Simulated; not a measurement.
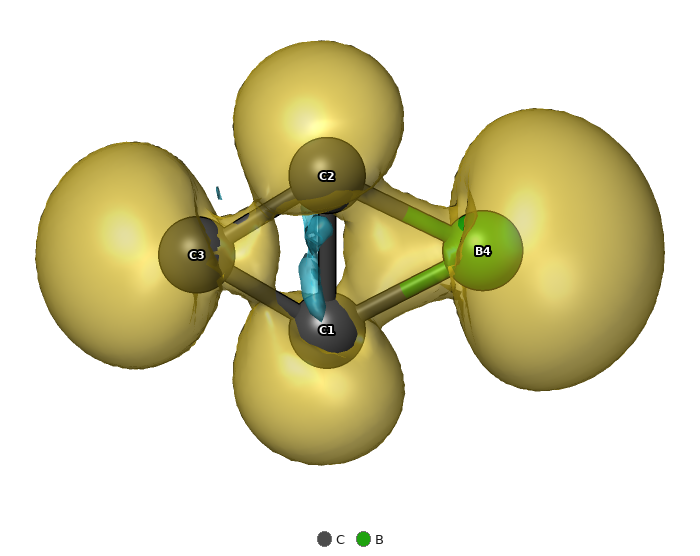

The picture shows: C$_{3}$B (charge +1, triplet). Isosurfaces of the spin density (α minus β) at +0.03 (yellow) and −0.03 e/Å³ (cyan), seen at a tilt.

Geometry: PBE0-D3(BJ)/def2-SVP.

Computed with isolated molecule in a Gaussian basis; Kohn-Sham density functional theory, functional PBE0.

```xyz
4

C     0.4219    0.7945    0.3184
C     0.2743   -0.5677    0.9523
C     0.6827   -0.3688   -0.3228
B    -0.0517    0.6892    1.7797
```

> Which atoms carry the spin?

The unpaired spin (2 electrons) lies mostly on B4 (about 0.9), C3 (about 0.6), C2 (about 0.3) and C1 (about 0.3), in electrons by Hirshfeld's partition.

Cost: the run behind this (4 atoms in its input) took 32 s of wall time on one thread of AMD EPYC (Zen 3). The host was shared, and the program was a development build.
